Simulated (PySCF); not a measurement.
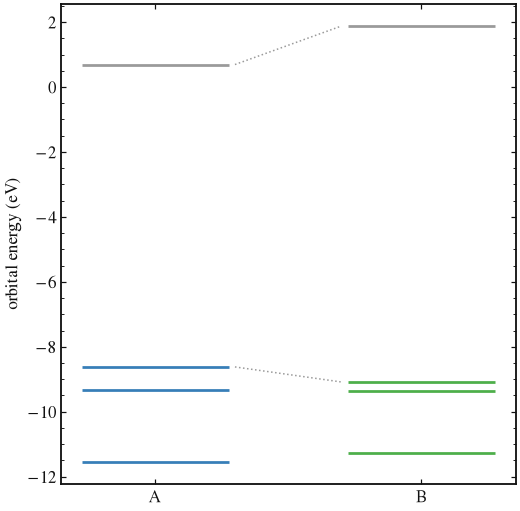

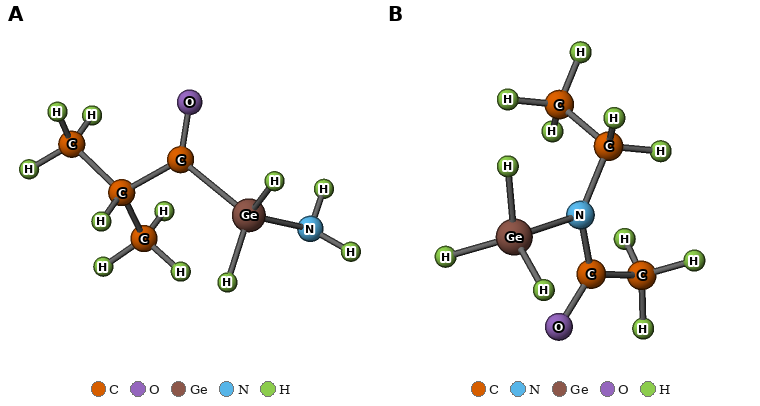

Related molecules: A is C₄H₁₁GeNO, SMILES CC(C)[C](=O)[GeH2][NH2], singlet; B is C₄H₁₁GeNO, SMILES CC[N]([GeH3])C(C)=O, singlet. Frontier orbital energies, ωB97X-D/def2-SVPD with PySCF 2.14.0, at a GFN2-xTB geometry (no frequency check); drawn are at most three filled levels and, in grey, the LUMO with any level within 0.03 eV of it; dotted lines join the HOMOs and the LUMOs.

What does the change do to the frontier levels?

Answer. From A to B the HOMO falls by 0.46 eV and the LUMO rises by 1.19 eV, so the separation goes from 9.31 to 10.97 eV.

Limits of at least one run: empty levels above zero depend strongly on the basis; one conformer of a flexible molecule; the tight-binding geometry is rougher than a DFT one and adds to the error.

Of two timed runs behind this (TDDFT wB97X-D/def2-SVPD; inputs of 18 atoms), the shorter took 2 min of wall time and the longer 2.1 min, on one thread of Arm Neoverse N1. The hosts were shared with other jobs, which can slow a run.
